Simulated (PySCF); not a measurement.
# CeH16O8 (+3): ligand-field states

What do calculations give for the ligand-field states of CeH16O8 (+3)?

Programs: PySCF 2.14.0, with routines of our own; each step states its level. All values are computed. Atoms count from 0.

### Step 1. The starting structure

25 atoms, charge 3, states of the metal's open shell are computed; geometry from: model geometry, bond lengths from ionic radii.

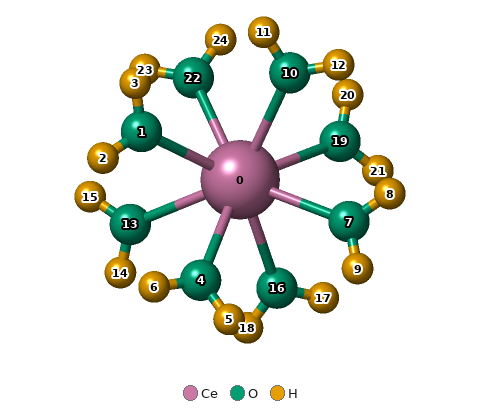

The starting geometry (cerium pink, oxygen teal, hydrogen amber); sticks join atoms by distance alone.

### Step 2. Ligand-field states: state-averaged CASSCF

What the job is given:

```
{"job": {"kind": "lf", "basis": {"metal": "x2c-TZVPall", "ligand": "x2c-SVPall"}, "nevpt": true}, "charge": 3, "metal": "Ce", "open_shell": "f1"}
Ce     0.000000     0.000000     0.000000
O      1.982241    -0.821071     1.340696
H      2.729329    -0.291671     1.645399
H      2.136170    -1.723685     1.645399
O      0.821071     1.982241     1.340696
H      0.291671     2.729329     1.645399
H      1.723685     2.136170     1.645399
O     -1.982241     0.821071     1.340696
H     -2.729329     0.291671     1.645399
H     -2.136170     1.723685     1.645399
O     -0.821071    -1.982241     1.340696
H     -0.291671    -2.729329     1.645399
H     -1.723685    -2.136170     1.645399
O      1.982241     0.821071    -1.340696
H      2.136170     1.723685    -1.645399
H      2.729329     0.291671    -1.645399
O     -0.821071     1.982241    -1.340696
H     -1.723685     2.136170    -1.645399
H     -0.291671     2.729329    -1.645399
O     -1.982241    -0.821071    -1.340696
H     -2.136170    -1.723685    -1.645399
H     -2.729329    -0.291671    -1.645399
O      0.821071    -1.982241    -1.340696
H      1.723685    -2.136170    -1.645399
H      0.291671    -2.729329    -1.645399
```

Method: state-averaged CASSCF of the metal f shell, SC-NEVPT2 on the averaged canonical orbitals, state-interaction spin-orbit coupling.

The run is started by

```bash
OMP_NUM_THREADS=1 python lf_run.py task.json out
```

One launch serves the whole session: the jobs run in the order shown.

Log:

```text
basis functions 296, electrons 135, active (1e, 7o)
stage 1: DIIS on the effective Fock matrix, level shift 0.30
cycle   1  E = -9461.2506055574  dE = -9.461e+03  max|g| = 2.425e+00
cycle   2  E = -9463.9636773868  dE = -2.713e+00  max|g| = 9.609e-01
cycle   3  E = -9464.2255837409  dE = -2.619e-01  max|g| = 3.622e-01
cycle   4  E = -9464.2671399136  dE = -4.156e-02  max|g| = 8.550e-02
cycle   5  E = -9464.2746702906  dE = -7.530e-03  max|g| = 5.058e-02
cycle   6  E = -9464.2773231168  dE = -2.653e-03  max|g| = 2.687e-02
cycle   7  E = -9464.2777606453  dE = -4.375e-04  max|g| = 1.343e-02
cycle   8  E = -9464.2779111392  dE = -1.505e-04  max|g| = 7.368e-03
cycle   9  E = -9464.2779601992  dE = -4.906e-05  max|g| = 3.851e-03
cycle  10  E = -9464.2779766591  dE = -1.646e-05  max|g| = 1.946e-03
cycle  11  E = -9464.2779831666  dE = -6.507e-06  max|g| = 9.576e-04
cycle  12  E = -9464.2779854044  dE = -2.238e-06  max|g| = 5.718e-04
cycle  13  E = -9464.2779860692  dE = -6.648e-07  max|g| = 2.814e-04
cycle  14  E = -9464.2779862738  dE = -2.046e-07  max|g| = 1.598e-04
cycle  15  E = -9464.2779863229  dE = -4.915e-08  max|g| = 1.334e-04
cycle  16  E = -9464.2779863348  dE = -1.187e-08  max|g| = 9.429e-05
cycle  17  E = -9464.2779863375  dE = -2.699e-09  max|g| = 6.087e-05
cycle  18  E = -9464.2779863383  dE = -8.167e-10  max|g| = 3.360e-05
cycle  19  E = -9464.2779863391  dE = -7.731e-10  max|g| = 2.095e-05
cycle  20  E = -9464.2779863396  dE = -5.166e-10  max|g| = 1.618e-05
cycle  21  E = -9464.2779863398  dE = -1.928e-10  max|g| = 1.252e-05
cycle  22  E = -9464.2779863399  dE = -8.367e-11  max|g| = 9.251e-06
converged average energy = -9464.2779863399

 mult deg   label        CASSCF/cm-1   NEVPT2/cm-1
   2   2   2E3                 0.0           0.0
   2   2   2E1               -40.0           5.1
   2   1   2B2                76.5         143.0
   2   2   2E2               349.2         370.4

spin-orbit levels / cm-1
      0.00  x2  2E3 0.89 2E2 0.11
     13.79  x2  2E1 0.60 2B2 0.40
    205.48  x2  2E2 0.64 2E1 0.36
   2303.69  x2  2E3 1.00
   2390.37  x2  2B2 0.60 2E1 0.40
   2428.51  x2  2E1 0.64 2E2 0.36
   2627.10  x2  2E2 0.89 2E3 0.11
```

It took 96 s on 1 thread of Arm Neoverse V1, shared host; peak memory 1.1 GiB.

Key values:

```
             quantity     value
spin-orbit constant ζ  672 cm⁻¹
```

Powder susceptibility:

```csv
T (K),χT (cm³ K/mol),μ(eff)
2,0.549,2.10
5,0.552,2.10
10,0.549,2.10
20,0.553,2.10
30,0.565,2.13
50,0.599,2.19
75,0.640,2.26
100,0.673,2.32
150,0.717,2.40
200,0.743,2.44
250,0.759,2.46
300,0.770,2.48
```

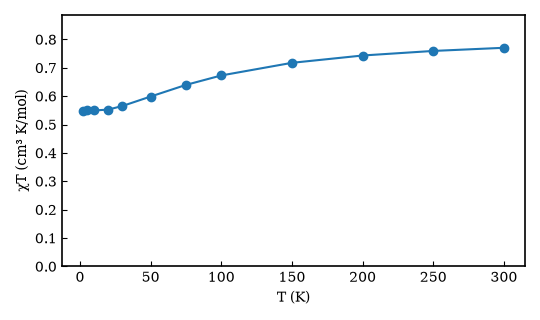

χT against temperature.

### Step 3. Ligand-field states: state-averaged CASSCF (cycles 3)

The job, as its differences from that of step 2:

```diff
@@ -1,2 +1,2 @@
-{"job": {"kind": "lf", "basis": {"metal": "x2c-TZVPall", "ligand": "x2c-SVPall"}, "nevpt": true}, "charge": 3, "metal": "Ce", "open_shell": "f1"}
+{"job": {"kind": "lf", "basis": {"metal": "x2c-TZVPall", "ligand": "x2c-SVPall"}, "nevpt": true, "max_cycle": 3}, "charge": 3, "metal": "Ce", "open_shell": "f1"}
 Ce     0.000000     0.000000     0.000000
```

Level: state-averaged CASSCF of the metal f shell, SC-NEVPT2 on the averaged canonical orbitals, state-interaction spin-orbit coupling.

Log:

```text
basis functions 296, electrons 135, active (1e, 7o)
stage 1: DIIS on the effective Fock matrix, level shift 0.30
cycle   1  E = -9461.2506055574  dE = -9.461e+03  max|g| = 2.425e+00
cycle   2  E = -9463.9636773868  dE = -2.713e+00  max|g| = 9.609e-01
cycle   3  E = -9464.2255837409  dE = -2.619e-01  max|g| = 3.622e-01
not converged, last average energy = -9464.2255837409

 mult deg   label        CASSCF/cm-1   NEVPT2/cm-1
   2   2   2E3                 0.0           0.0
   2   2   2E1              -127.6          38.2
   2   1   2B2               221.5         192.5
   2   2   2E2              1185.1         344.8

spin-orbit levels / cm-1
      0.00  x2  2E3 0.89 2E2 0.11
     45.25  x2  2E1 0.60 2B2 0.40
    220.32  x2  2E2 0.65 2E1 0.35
   2233.46  x2  2E3 1.00
   2366.12  x2  2B2 0.60 2E1 0.40
   2375.01  x2  2E1 0.65 2E2 0.35
   2506.17  x2  2E2 0.89 2E3 0.11
```

It took 49 s on 1 thread of Arm Neoverse V1, shared host; peak memory 1.1 GiB.

**What went wrong.** The run did not converge. Numbers from the part that failed are no properties of the molecule.

### Step 4. What came out

| quantity | value |
| --- | --- |
| spin-orbit constant ζ (step 2, state-averaged CASSCF) | 672 cm⁻¹ |
| ground multiplicity, μ(eff) at 300 K (step 2, 8 donors at 2.53 Å) | 2, 2.48 μB |
| runs | 1 failed, 0 ended on unsound input |

In step 2, χT goes from 0.55 at 2 K to 0.77 cm³ K/mol at 300 K, as higher levels fill or mix in.
